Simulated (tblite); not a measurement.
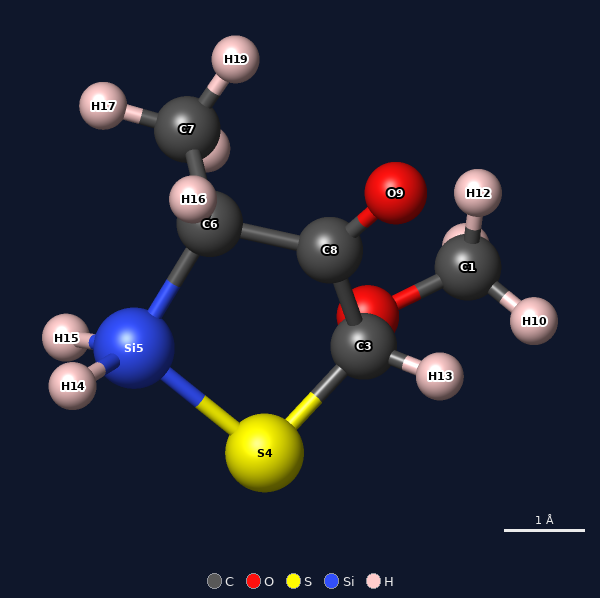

*The structure as given in the input (ball-and-stick view, seen at a tilt; atoms are numbered from 1 in the order of the input).*

Bond lengths as drawn: C–C 1.53 to 1.55 Å, C–H 1.08 to 1.11 Å, C–O 1.23 to 1.43 Å, C–S 1.83 Å, C–Si 1.86 Å, H–Si 1.48 to 1.49 Å and S–Si 2.13 Å.

Run report: C5H10O2SSi, geometry relaxation

System: C5H10O2SSi.
Method: GFN2-xTB geometry optimisation, gas phase (tblite 0.8.0).

**Input file**
```
{"job": {"xc": "GFN2-xTB", "basis": "xTB", "kind": "relax"}, "charge": 0, "multiplicity": 1}
C      2.536200     1.053000    -0.070100
O      1.539500     0.310600    -0.781900
C      1.152100    -0.859900    -0.056500
S      0.453200    -2.073000    -1.238900
Si    -1.556000    -1.392900    -1.048600
C     -1.378700    -0.374000     0.496900
C     -1.711000     1.111200     0.355800
C      0.070900    -0.511100     0.992400
O      0.360700    -0.279500     2.164900
H      3.424700     0.454500     0.092900
H      2.790000     1.923000    -0.679200
H      2.133000     1.408400     0.889900
H      1.989900    -1.332200     0.447300
H     -2.466800    -2.542400    -0.866200
H     -1.930600    -0.556800    -2.228500
H     -2.020700    -0.815800     1.280300
H     -2.749800     1.253600     0.046200
H     -1.067500     1.600600    -0.373700
H     -1.578800     1.632000     1.320400
```

The first line tells a small driver script what to run in tblite; the rest is the geometry in Å.

Hardware: 1 CPU thread, shared host.

Command:
```bash
OMP_NUM_THREADS=1 python <driver script> task.json out
```

**What the program printed**
```
step      E/eV     max force
  0    -786.77757    2.084
  1    -786.85420    2.408
  2    -786.89654    0.391
  3    -786.90574    0.249
  4    -786.91776    0.199
  5    -786.92190    0.167
  6    -786.92771    0.150
  7    -786.93092    0.129
  8    -786.93352    0.132
  9    -786.93508    0.119
 10    -786.93664    0.107
 11    -786.93834    0.108
 12    -786.94022    0.132
 13    -786.94184    0.099
 14    -786.94305    0.076
 15    -786.94409    0.088
 16    -786.94512    0.097
 17    -786.94604    0.084
 18    -786.94678    0.064
 19    -786.94748    0.063
 20    -786.94828    0.080
 21    -786.94926    0.107
 22    -786.95039    0.116
 23    -786.95162    0.092
 24    -786.95304    0.105
 25    -786.95470    0.114
 26    -786.95646    0.116
 27    -786.95826    0.125
 28    -786.96013    0.097
 29    -786.96201    0.099
 30    -786.96381    0.096
 31    -786.96555    0.113
 32    -786.96735    0.108
 33    -786.96939    0.107
 34    -786.97163    0.107
 35    -786.97368    0.104
 36    -786.97544    0.103
 37    -786.97714    0.105
 38    -786.97908    0.114
 39    -786.98133    0.132
 40    -786.98378    0.175
 41    -786.98620    0.163
 42    -786.98841    0.151
 43    -786.98867    0.363
 44    -786.99165    0.141
 45    -786.99293    0.099
 46    -786.99553    0.097
 47    -786.99681    0.153
 48    -786.99844    0.219
 49    -786.99957    0.149
 50    -787.00045    0.061
 51    -787.00115    0.058
 52    -787.00200    0.104
 53    -787.00252    0.053
 54    -787.00285    0.107
 55    -787.00311    0.033
 56    -787.00311    0.033
 57    -787.00324    0.030
 58    -787.00348    0.059
 59    -787.00359    0.047
 60    -787.00375    0.053
 61    -787.00397    0.029
 62    -787.00404    0.030
 63    -787.00425    0.038
 64    -787.00439    0.036
 65    -787.00452    0.030
 66    -787.00462    0.036
 67    -787.00477    0.038
 68    -787.00494    0.049
 69    -787.00511    0.044
 70    -787.00529    0.034
 71    -787.00548    0.036
 72    -787.00570    0.042
 73    -787.00594    0.039
 74    -787.00617    0.033
 75    -787.00642    0.036
 76    -787.00672    0.045
 77    -787.00704    0.050
 78    -787.00737    0.045
 79    -787.00770    0.046
 80    -787.00807    0.057
 81    -787.00849    0.066
 82    -787.00892    0.057
 83    -787.00927    0.048
 84    -787.00953    0.035
 85    -787.00974    0.034
 86    -787.00994    0.036
 87    -787.01013    0.038
 88    -787.01030    0.030
 89    -787.01042    0.039
 90    -787.01053    0.025
 91    -787.01061    0.024
 92    -787.01072    0.026
 93    -787.01084    0.033
 94    -787.01106    0.039
 95    -787.01128    0.040
 96    -787.01151    0.035
 97    -787.01173    0.038
 98    -787.01199    0.047
 99    -787.01230    0.051
100    -787.01264    0.047
101    -787.01296    0.052
102    -787.01329    0.059
103    -787.01368    0.057
104    -787.01413    0.066
105    -787.01456    0.048
106    -787.01487    0.075
107    -787.01521    0.053
108    -787.01551    0.047
109    -787.01600    0.038
110    -787.01618    0.037
111    -787.01647    0.029
112    -787.01660    0.031
113    -787.01674    0.026
114    -787.01688    0.029
115    -787.01703    0.032
116    -787.01714    0.025
117    -787.01724    0.024
118    -787.01732    0.025
119    -787.01743    0.028
120    -787.01757    0.033
121    -787.01771    0.026
122    -787.01781    0.020
123    -787.01790    0.024
124    -787.01797    0.026
125    -787.01803    0.035
126    -787.01810    0.016
127    -787.01815    0.017
128    -787.01820    0.014
129    -787.01823    0.012
130    -787.01825    0.010
131    -787.01827    0.009
132    -787.01829    0.009
133    -787.01832    0.010
134    -787.01834    0.013
135    -787.01837    0.017
136    -787.01840    0.019
137    -787.01844    0.015
138    -787.01847    0.010
139    -787.01849    0.009
140    -787.01851    0.010
141    -787.01853    0.012
142    -787.01857    0.011
143    -787.01859    0.010
144    -787.01861    0.010
145    -787.01863    0.011
146    -787.01865    0.011
147    -787.01868    0.013
148    -787.01872    0.013
149    -787.01875    0.015
150    -787.01877    0.013
151    -787.01879    0.011
152    -787.01881    0.008
153    -787.01882    0.007
154    -787.01883    0.006
155    -787.01884    0.006
156    -787.01884    0.005
157    -787.01885    0.004
158    -787.01885    0.005
159    -787.01886    0.005
160    -787.01886    0.005
161    -787.01886    0.005
162    -787.01887    0.006
163    -787.01887    0.005
164    -787.01887    0.004
165    -787.01888    0.003
```

**Trajectory as extended XYZ (Å, eV, eV/Å), 12 frames, from step=0 to step=165**
```
19
Properties=species:S:1:pos:R:3:forces:R:3 step=0 energy=-786.77757
C     2.5362    1.0530   -0.0701   -0.6970   0.2140  -0.2410
O     1.5395    0.3106   -0.7819    0.2710  -0.4250   0.9680
C     1.1521   -0.8599   -0.0565   -0.8890   0.5480  -0.3500
S     0.4532   -2.0730   -1.2389    0.4360   0.0360   0.1950
Si   -1.5560   -1.3929   -1.0486   -0.6990  -0.1530  -1.3230
C    -1.3787   -0.3740    0.4969    0.6170  -0.0480   0.8190
C    -1.7110    1.1112    0.3558   -0.1000   0.4260   0.3970
C     0.0709   -0.5111    0.9924   -0.1500   0.7000   1.6340
O     0.3607   -0.2795    2.1649   -0.1820  -0.5110  -2.0120
H     3.4247    0.4545    0.0929    0.1870  -0.1830   0.0660
H     2.7900    1.9230   -0.6792   -0.1160  -0.1720  -0.0670
H     2.1330    1.4084    0.8899    0.1270  -0.1310  -0.1070
H     1.9899   -1.3322    0.4473    0.3180  -0.0440   0.0080
H    -2.4668   -2.5424   -0.8662    0.3110   0.2610  -0.0500
H    -1.9306   -0.5568   -2.2285    0.1420  -0.3420   0.4350
H    -2.0207   -0.8158    1.2803    0.2450   0.3410  -0.0390
H    -2.7498    1.2536    0.0462    0.1740  -0.1370   0.0270
H    -1.0675    1.6006   -0.3737    0.0140  -0.1220  -0.0140
H    -1.5788    1.6320    1.3204   -0.0110  -0.2550  -0.3450
19
Properties=species:S:1:pos:R:3:forces:R:3 step=15 energy=-786.94409
C     2.4851    1.0461   -0.0692    0.0170  -0.0190   0.0100
O     1.4643    0.3111   -0.7074   -0.0270   0.0630  -0.0070
C     1.1066   -0.8694   -0.0314    0.0290   0.0380  -0.0120
S     0.4732   -2.0611   -1.2392    0.0640  -0.0590   0.0140
Si   -1.5458   -1.3648   -1.0950   -0.0320  -0.0040  -0.0180
C    -1.3602   -0.3741    0.5194    0.0300  -0.0040  -0.0060
C    -1.6877    1.1166    0.3600    0.0060   0.0130  -0.0070
C     0.0544   -0.5146    1.0212    0.0290   0.0000   0.0280
O     0.3940   -0.2900    2.1538   -0.0360  -0.0100   0.0420
H     3.3780    0.4264    0.0691    0.0120   0.0270  -0.0190
H     2.7174    1.8844   -0.7236   -0.0390  -0.0280  -0.0100
H     2.1603    1.4199    0.9080   -0.0160  -0.0090  -0.0120
H     1.9853   -1.3217    0.4508   -0.0410  -0.0060  -0.0220
H    -2.3927   -2.5335   -0.9098   -0.0280  -0.0210  -0.0080
H    -1.9153   -0.5509   -2.2472    0.0250   0.0240   0.0420
H    -2.0033   -0.7610    1.3159   -0.0330  -0.0190  -0.0250
H    -2.7230    1.2273    0.0482   -0.0190   0.0290   0.0030
H    -1.0489    1.5823   -0.3866    0.0360  -0.0300  -0.0070
H    -1.5515    1.6362    1.3064    0.0220   0.0160   0.0150
19
Properties=species:S:1:pos:R:3:forces:R:3 step=30 energy=-786.96381
C     2.4236    1.0692   -0.1132   -0.0170   0.0380  -0.0210
O     1.3625    0.3281   -0.6716    0.0180  -0.0190  -0.0340
C     1.0846   -0.8639    0.0198   -0.0310   0.0150  -0.0010
S     0.4935   -2.1174   -1.1523   -0.0620   0.0700   0.0210
Si   -1.5239   -1.3719   -1.0981    0.0860  -0.0030   0.0280
C    -1.3812   -0.4031    0.5347    0.0240   0.0620   0.0160
C    -1.6136    1.1053    0.3502    0.0010   0.0260   0.0020
C     0.0169   -0.5696    1.0746   -0.0480  -0.0570   0.0440
O     0.3242   -0.4040    2.2257   -0.0170  -0.0460   0.0290
H     3.3346    0.4652   -0.0610    0.0310   0.0130  -0.0190
H     2.5808    1.9188   -0.7724    0.0050   0.0200  -0.0550
H     2.1777    1.4315    0.8897   -0.0320  -0.0260   0.0410
H     1.9920   -1.2579    0.4936   -0.0150  -0.0460   0.0080
H    -2.3925   -2.5365   -0.9992   -0.0020   0.0450  -0.0210
H    -1.8007   -0.4573   -2.2016    0.0070  -0.0820  -0.0240
H    -2.0766   -0.7534    1.3053    0.0620   0.0060  -0.0430
H    -2.6420    1.2904    0.0468    0.0150  -0.0070   0.0430
H    -0.9513    1.5068   -0.4139    0.0220  -0.0140   0.0190
H    -1.4183    1.6289    1.2861   -0.0480   0.0050  -0.0330
19
Properties=species:S:1:pos:R:3:forces:R:3 step=45 energy=-786.99293
C     2.3545    1.1115   -0.1880   -0.0530  -0.0170  -0.0040
O     1.3050    0.2942   -0.6594   -0.0470   0.0040   0.0160
C     1.0786   -0.8615    0.1014    0.0140  -0.0050  -0.0070
S     0.5052   -2.1801   -1.0144    0.0240  -0.0140   0.0090
Si   -1.4770   -1.3519   -1.0912   -0.0080   0.0110   0.0220
C    -1.3823   -0.3833    0.5512    0.0020   0.0160  -0.0320
C    -1.5314    1.1331    0.3593    0.0240   0.0040  -0.0320
C    -0.0253   -0.6681    1.1438    0.0210   0.0720  -0.0640
O     0.2062   -0.7421    2.3212   -0.0100  -0.0480   0.0320
H     3.3163    0.5881   -0.2366   -0.0470   0.0140  -0.0110
H     2.3679    1.9756   -0.8493    0.0480   0.0010   0.0060
H     2.1764    1.4398    0.8421   -0.0130  -0.0120  -0.0230
H     2.0008   -1.2091    0.5810   -0.0040  -0.0340   0.0170
H    -2.4197   -2.4588   -1.0707    0.0140  -0.0260   0.0600
H    -1.6492   -0.4881   -2.2514    0.0340   0.0480  -0.0030
H    -2.1298   -0.7116    1.2793    0.0060   0.0180  -0.0060
H    -2.5443    1.3687    0.0410   -0.0010  -0.0120   0.0300
H    -0.8407    1.4849   -0.4011    0.0390   0.0420  -0.0270
H    -1.3210    1.6681    1.2851   -0.0450  -0.0620   0.0180
19
Properties=species:S:1:pos:R:3:forces:R:3 step=60 energy=-787.00375
C     2.3023    1.1232   -0.2258   -0.0020   0.0000  -0.0040
O     1.2613    0.2746   -0.6563    0.0050  -0.0030  -0.0020
C     1.0788   -0.8665    0.1341    0.0010   0.0020  -0.0070
S     0.5192   -2.2208   -0.9477    0.0130  -0.0040   0.0050
Si   -1.4415   -1.3424   -1.0889   -0.0160   0.0100   0.0020
C    -1.3717   -0.3587    0.5442    0.0040  -0.0220   0.0000
C    -1.4924    1.1586    0.3599   -0.0020  -0.0070   0.0120
C    -0.0420   -0.7137    1.1591    0.0270  -0.0050   0.0380
O     0.1391   -0.9266    2.3299   -0.0110   0.0110  -0.0510
H     3.2745    0.6268   -0.3140   -0.0100  -0.0060   0.0130
H     2.2754    1.9893   -0.8840    0.0030  -0.0050  -0.0110
H     2.1557    1.4465    0.8104   -0.0180  -0.0080  -0.0110
H     2.0092   -1.1881    0.6165   -0.0170   0.0090  -0.0030
H    -2.4024   -2.4344   -1.0417    0.0160   0.0060  -0.0020
H    -1.5439   -0.4804   -2.2596    0.0080   0.0000   0.0080
H    -2.1438   -0.6730    1.2523   -0.0050   0.0010   0.0010
H    -2.4997    1.4050    0.0331   -0.0020   0.0110  -0.0160
H    -0.7850    1.5205   -0.3809    0.0030  -0.0010   0.0100
H    -1.3028    1.6692    1.3027    0.0010   0.0110   0.0180
19
Properties=species:S:1:pos:R:3:forces:R:3 step=75 energy=-787.00642
C     2.2839    1.1192   -0.2388   -0.0050   0.0020  -0.0010
O     1.2575    0.2604   -0.6842    0.0130  -0.0240   0.0210
C     1.0773   -0.8697    0.1234    0.0000  -0.0100   0.0220
S     0.5123   -2.2382   -0.9325    0.0160   0.0020  -0.0160
Si   -1.4371   -1.3363   -1.0898    0.0020  -0.0040  -0.0130
C    -1.3689   -0.3598    0.5459   -0.0150   0.0030  -0.0010
C    -1.4876    1.1591    0.3771   -0.0010   0.0230   0.0070
C    -0.0358   -0.7112    1.1555    0.0010   0.0230   0.0180
O     0.1503   -0.9141    2.3268    0.0170  -0.0060  -0.0270
H     3.2543    0.6120   -0.2677   -0.0080   0.0150   0.0160
H     2.2956    1.9652   -0.9229   -0.0160  -0.0120  -0.0190
H     2.0910    1.4735    0.7796    0.0080   0.0050  -0.0070
H     2.0106   -1.1815    0.6057    0.0070  -0.0080   0.0010
H    -2.3886   -2.4364   -1.0563   -0.0140   0.0260  -0.0060
H    -1.5168   -0.4607   -2.2519   -0.0010  -0.0120  -0.0040
H    -2.1401   -0.6752    1.2538   -0.0100  -0.0250   0.0080
H    -2.4812    1.4141    0.0171   -0.0130  -0.0110  -0.0130
H    -0.7540    1.5333   -0.3307    0.0110  -0.0030  -0.0180
H    -1.3326    1.6556    1.3333    0.0070   0.0160   0.0310
19
Properties=species:S:1:pos:R:3:forces:R:3 step=90 energy=-787.01053
C     2.2463    1.1198   -0.2622   -0.0050  -0.0020   0.0040
O     1.2660    0.2096   -0.7078    0.0040   0.0010  -0.0250
C     1.0872   -0.9021    0.1251    0.0050   0.0170  -0.0050
S     0.5033   -2.2699   -0.9191   -0.0140  -0.0100   0.0080
Si   -1.4189   -1.3125   -1.1009    0.0070  -0.0010   0.0070
C    -1.3517   -0.3616    0.5518   -0.0040   0.0010  -0.0060
C    -1.4782    1.1605    0.4115   -0.0010  -0.0050  -0.0020
C    -0.0170   -0.7134    1.1612   -0.0100   0.0040  -0.0160
O     0.1774   -0.8921    2.3344    0.0020  -0.0040   0.0160
H     3.2209    0.6295   -0.1687   -0.0070   0.0040   0.0070
H     2.3042    1.8997   -1.0196   -0.0180  -0.0150   0.0050
H     1.9722    1.5614    0.7021    0.0070  -0.0010   0.0050
H     2.0223   -1.2130    0.6052    0.0120  -0.0010  -0.0010
H    -2.4109   -2.3769   -1.0919    0.0010   0.0080  -0.0010
H    -1.4648   -0.4367   -2.2645    0.0160   0.0060   0.0130
H    -2.1230   -0.6975    1.2517    0.0010   0.0020  -0.0090
H    -2.4513    1.4121   -0.0043    0.0030  -0.0030   0.0130
H    -0.7083    1.5539   -0.2468   -0.0150   0.0020  -0.0020
H    -1.3855    1.6386    1.3862    0.0150  -0.0030  -0.0120
19
Properties=species:S:1:pos:R:3:forces:R:3 step=105 energy=-787.01456
C     2.1934    1.1127   -0.2807    0.0190   0.0160  -0.0010
O     1.2723    0.1491   -0.7421    0.0260  -0.0030   0.0360
C     1.0997   -0.9333    0.1298   -0.0160  -0.0200   0.0020
S     0.4903   -2.3265   -0.8654   -0.0050   0.0090   0.0090
Si   -1.3858   -1.2926   -1.1076    0.0040   0.0280   0.0120
C    -1.3318   -0.3586    0.5533    0.0050   0.0210   0.0110
C    -1.4713    1.1633    0.4269    0.0040   0.0080  -0.0060
C     0.0018   -0.7145    1.1663   -0.0090  -0.0180  -0.0040
O     0.1941   -0.8871    2.3411   -0.0020   0.0170  -0.0040
H     3.1806    0.6674   -0.1181   -0.0190  -0.0290   0.0140
H     2.2682    1.8648   -1.0631   -0.0450   0.0100  -0.0140
H     1.8551    1.5796    0.6514   -0.0020  -0.0150  -0.0150
H     2.0389   -1.2351    0.6106   -0.0160   0.0170  -0.0210
H    -2.4357   -2.2987   -1.1404    0.0260  -0.0130  -0.0160
H    -1.3368   -0.3915   -2.2500   -0.0020  -0.0070  -0.0300
H    -2.1044   -0.7079    1.2452    0.0100   0.0140   0.0070
H    -2.4632    1.4122    0.0559   -0.0030  -0.0160   0.0190
H    -0.7384    1.5661   -0.2670    0.0170  -0.0070   0.0120
H    -1.3368    1.6400    1.3974    0.0080  -0.0120  -0.0120
19
Properties=species:S:1:pos:R:3:forces:R:3 step=120 energy=-787.01757
C     2.1415    1.1046   -0.2944   -0.0030  -0.0160  -0.0100
O     1.2646    0.1004   -0.7545   -0.0190  -0.0120   0.0100
C     1.1036   -0.9653    0.1404   -0.0050  -0.0160   0.0030
S     0.4771   -2.3667   -0.8269    0.0040   0.0170   0.0040
Si   -1.3538   -1.2649   -1.1193    0.0070  -0.0120  -0.0040
C    -1.3150   -0.3515    0.5544    0.0090  -0.0030  -0.0020
C    -1.4554    1.1717    0.4445    0.0040  -0.0090   0.0010
C     0.0133   -0.7167    1.1768    0.0160   0.0280  -0.0050
O     0.2054   -0.8589    2.3557   -0.0130   0.0020  -0.0200
H     3.1334    0.6882   -0.0930    0.0170   0.0070   0.0060
H     2.2104    1.8361   -1.0968   -0.0110   0.0140   0.0070
H     1.7642    1.5825    0.6166    0.0020  -0.0030  -0.0120
H     2.0490   -1.2568    0.6141   -0.0110   0.0080   0.0050
H    -2.4148   -2.2557   -1.2005   -0.0090  -0.0020   0.0020
H    -1.2481   -0.3723   -2.2654    0.0030   0.0010   0.0070
H    -2.0912   -0.7065    1.2391   -0.0040   0.0020  -0.0060
H    -2.4620    1.4202    0.1158    0.0060   0.0060   0.0040
H    -0.7496    1.5787   -0.2746    0.0090  -0.0010   0.0080
H    -1.2824    1.6423    1.4116   -0.0010  -0.0100   0.0040
19
Properties=species:S:1:pos:R:3:forces:R:3 step=135 energy=-787.01837
C     2.1269    1.1016   -0.3010    0.0000  -0.0030  -0.0010
O     1.2623    0.0853   -0.7576    0.0010  -0.0010  -0.0030
C     1.1032   -0.9737    0.1459   -0.0030   0.0000  -0.0030
S     0.4769   -2.3776   -0.8157   -0.0040   0.0010   0.0050
Si   -1.3449   -1.2644   -1.1253    0.0040  -0.0070  -0.0080
C    -1.3141   -0.3517    0.5479    0.0070  -0.0040   0.0000
C    -1.4458    1.1725    0.4509   -0.0010   0.0030   0.0040
C     0.0116   -0.7132    1.1770    0.0070  -0.0040   0.0070
O     0.2010   -0.8388    2.3580   -0.0030  -0.0030   0.0020
H     3.1272    0.7024   -0.1043    0.0020  -0.0030  -0.0020
H     2.1795    1.8365   -1.1017   -0.0070   0.0050   0.0030
H     1.7464    1.5721    0.6121    0.0030   0.0030  -0.0010
H     2.0479   -1.2592    0.6242   -0.0080   0.0010  -0.0030
H    -2.4121   -2.2487   -1.2124   -0.0010   0.0020   0.0000
H    -1.2253   -0.3714   -2.2691    0.0030   0.0000  -0.0030
H    -2.0953   -0.7073    1.2267    0.0050  -0.0020   0.0010
H    -2.4508    1.4331    0.1283   -0.0070   0.0030  -0.0060
H    -0.7379    1.5832   -0.2637    0.0070  -0.0040  -0.0040
H    -1.2665    1.6285    1.4234   -0.0060   0.0120   0.0110
19
Properties=species:S:1:pos:R:3:forces:R:3 step=150 energy=-787.01877
C     2.1198    1.0992   -0.3065    0.0010   0.0030  -0.0030
O     1.2565    0.0796   -0.7590    0.0040   0.0010   0.0010
C     1.1027   -0.9757    0.1497    0.0010  -0.0010   0.0000
S     0.4740   -2.3849   -0.8012    0.0030  -0.0100  -0.0070
Si   -1.3384   -1.2611   -1.1262   -0.0020   0.0000   0.0000
C    -1.3116   -0.3494    0.5484   -0.0010   0.0030  -0.0020
C    -1.4440    1.1751    0.4537    0.0030   0.0010   0.0030
C     0.0122   -0.7135    1.1807   -0.0020   0.0000   0.0010
O     0.1986   -0.8422    2.3619   -0.0010   0.0000  -0.0010
H     3.1276    0.7075   -0.1343   -0.0040  -0.0010   0.0000
H     2.1493    1.8450   -1.0981   -0.0020   0.0020  -0.0050
H     1.7521    1.5554    0.6190    0.0040  -0.0020   0.0010
H     2.0492   -1.2576    0.6255    0.0010  -0.0010   0.0060
H    -2.4126   -2.2379   -1.2162    0.0040   0.0030  -0.0020
H    -1.2034   -0.3755   -2.2741   -0.0010   0.0020   0.0060
H    -2.0939   -0.7087    1.2241   -0.0030   0.0090  -0.0020
H    -2.4427    1.4369    0.1115    0.0080  -0.0070   0.0050
H    -0.7221    1.5875   -0.2462   -0.0060  -0.0040  -0.0020
H    -1.2831    1.6295    1.4307   -0.0080   0.0020   0.0000
19
Properties=species:S:1:pos:R:3:forces:R:3 step=165 energy=-787.01888
C     2.1181    1.0979   -0.3096    0.0000   0.0000   0.0000
O     1.2557    0.0757   -0.7577    0.0000   0.0010  -0.0020
C     1.1032   -0.9783    0.1529    0.0010   0.0020  -0.0010
S     0.4747   -2.3877   -0.7985    0.0000  -0.0010   0.0020
Si   -1.3346   -1.2592   -1.1260    0.0010   0.0020   0.0020
C    -1.3105   -0.3484    0.5492    0.0010  -0.0010   0.0010
C    -1.4443    1.1760    0.4542    0.0000  -0.0020   0.0000
C     0.0119   -0.7144    1.1830    0.0000  -0.0010  -0.0010
O     0.1971   -0.8441    2.3642   -0.0020   0.0020   0.0010
H     3.1289    0.7101   -0.1470    0.0000  -0.0010  -0.0020
H     2.1370    1.8461   -1.0997    0.0020  -0.0020   0.0010
H     1.7566    1.5498    0.6205    0.0010   0.0010  -0.0010
H     2.0493   -1.2594    0.6299    0.0000   0.0010   0.0000
H    -2.4101   -2.2337   -1.2212    0.0000   0.0000  -0.0010
H    -1.1955   -0.3700   -2.2703    0.0000   0.0010  -0.0010
H    -2.0944   -0.7067    1.2235   -0.0010   0.0010  -0.0010
H    -2.4426    1.4345    0.1092   -0.0020   0.0000   0.0020
H    -0.7223    1.5895   -0.2446    0.0010  -0.0020   0.0010
H    -1.2880    1.6316    1.4313   -0.0020  -0.0010  -0.0010
```

**Results in brief**

- outcome: converged
- total energy: −787.0189 eV
- wall time: 1.7 s
- peak memory: 1.1 GiB

Hardware: one thread of AMD EPYC 7B13. The machine was shared with other jobs.
